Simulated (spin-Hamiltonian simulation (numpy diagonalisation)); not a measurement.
# Simulated EPR of an O⁻ hole

A spin Hamiltonian for a hole on one oxygen ion (O⁻), solved numerically at 9.6 GHz and averaged over a powder, gives this EPR spectrum. It is a simulation with set parameters, not a fit to a sample.

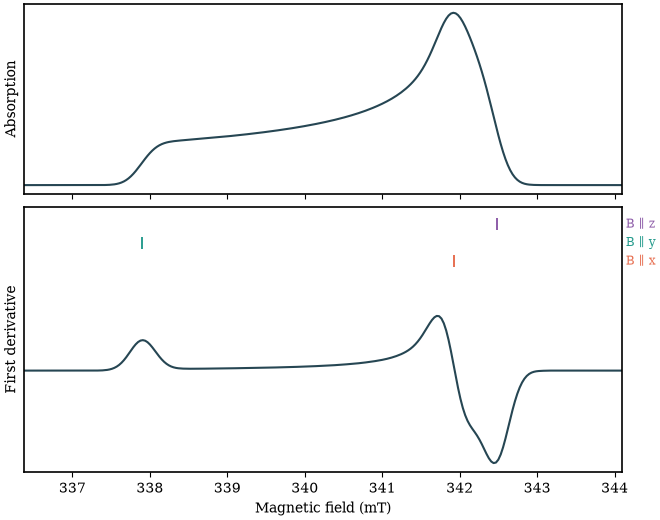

```
                    parameter                   value
              electron spin S                     1/2
              g along x, y, z  2.0060, 2.0299, 2.0027
   A(¹⁷O) along x, y, z (MHz)        31.4, 31.4, −284
                     isotopes    natural (0.04 % ¹⁷O)
    microwave frequency (GHz)                     9.6
line width, peak to peak (mT)                    0.33
```

The marks above the curve show where single crystallites absorb with the field along the named axis, hyperfine splitting left out. The main signal is spread out because g depends on direction. It starts near 337.9 mT, where crystallites with the axis of largest g (2.0299) along the field absorb, and ends near 342.5 mT (g = 2.0027). Only 0.04 % of O atoms are ¹⁷O, so its hyperfine splitting of 1.1 to 10 mT leaves no more than faint satellites.
